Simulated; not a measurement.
Zn₃KF₈H (defect cell, 13 atoms in the cell, total charge −1), run with an electronic-structure code.

```
crystal:
  lattice:
    - [4.717118, 0.000000, 0.000000]
    - [0.000000, 4.717118, 0.000000]
    - [0.000000, 0.000000, 6.257242]
  atoms:
    - { symbol: Zn, position: [0.007089, 0.018799, 0.995976] }
    - { symbol: Zn, position: [0.981837, 0.990068, 0.499543] }
    - { symbol: Zn, position: [0.491209, 0.514400, 0.754034] }
    - { symbol: K, position: [0.565160, 0.421334, 0.246626], spin: 0.125 }
    - { symbol: F, position: [0.303211, 0.300732, 0.008069], spin: 0.125 }
    - { symbol: F, position: [0.306554, 0.305170, 0.490221], spin: 0.125 }
    - { symbol: F, position: [0.701251, 0.713936, 0.999648], spin: 0.125 }
    - { symbol: F, position: [0.701131, 0.696381, 0.495402], spin: 0.125 }
    - { symbol: F, position: [0.125856, 0.881819, 0.258484], spin: 0.125 }
    - { symbol: F, position: [0.199774, 0.803910, 0.756992] }
    - { symbol: F, position: [0.810688, 0.207737, 0.257003], spin: 0.125 }
    - { symbol: F, position: [0.798260, 0.196746, 0.758532] }
    - { symbol: H, position: [0.358952, 0.649540, 0.240942], spin: 0.125 }
kpoints:
  mp_grid: { grid: [2, 2, 2], shift: [0.5, 0.5, 0.5] }
hamiltonian:
  xc: pbesol
total_charge: -1
magnetization:
  spin_polarized: true
scf:
  occupations: { method: fermi_dirac, width: 0.01 }
  max_iter: 9
output:
  forces: true
  eigenvalues: true
  stress: true
```

Run as:
```bash
dft run in.yaml --threads 8 --pin off --max-ram 13300MiB --runs-dir r --events-out ev --progress --plain
```

Q: What does the convergence history look like?

A: Not converged after 9 iterations. The residual is still falling at the last step (down to 1.7 × 10⁻⁴). The program keeps the magnetisation out of the quasi-Newton mixer until iteration 7 and then restarts the mixer with it. The net moment stays at 0.00 μB per cell, though in an unconverged run this needn't be final.

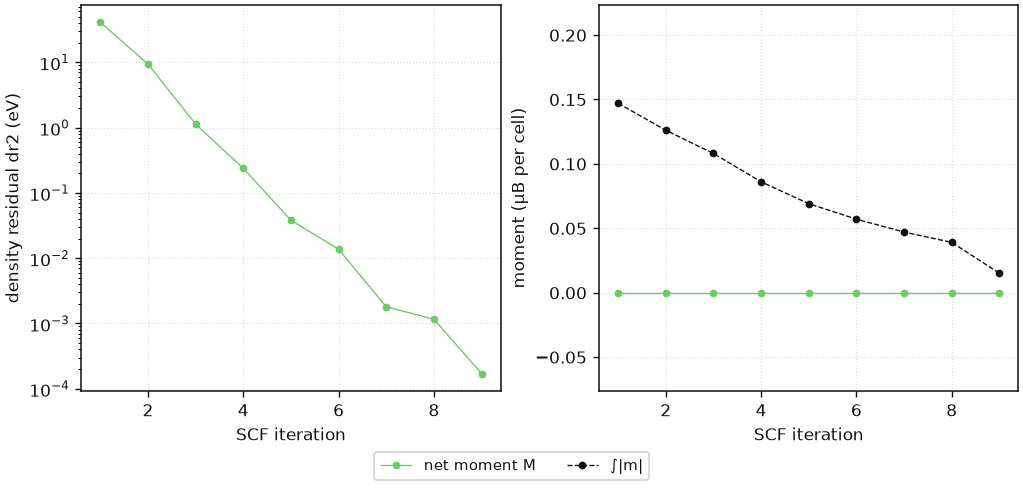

SCF iterations of a calculation: density residual dr2, magnetic moments. dr2 is the charge part; the magnetisation has a residual of its own.

Cost: a run of the PBEsol single point behind this (13 atoms in its input) lasted 1 s of wall time on 8 threads of Intel Xeon Gold 6455B. The host was shared, so the time is rough. The program was a development build.
